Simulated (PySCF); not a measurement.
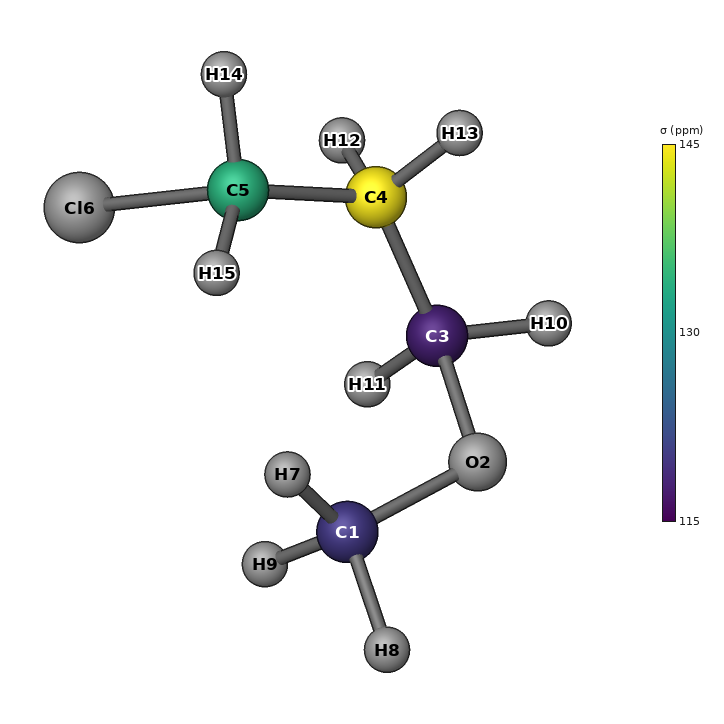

Atoms are coloured by their isotropic NMR shieldings (C only, the others grey). Geometry: a frame of a GFN2-xTB molecular-dynamics simulation, not a minimum. Method: GIAO PBE0/pcSseg-1 NMR shielding, non-relativistic, gas phase (PySCF 2.14.0).

List the isotropic NMR shieldings of the C atoms.

| atom | σ (ppm) |
| --- | --- |
| C1 | 120.1 |
| C3 | 117.9 |
| C4 | 144.6 |
| C5 | 134.2 |

The PBE0/pcSseg-1 NMR shielding run behind this (15 atoms in its input) took 40 s of wall time on one thread (processor not recorded).
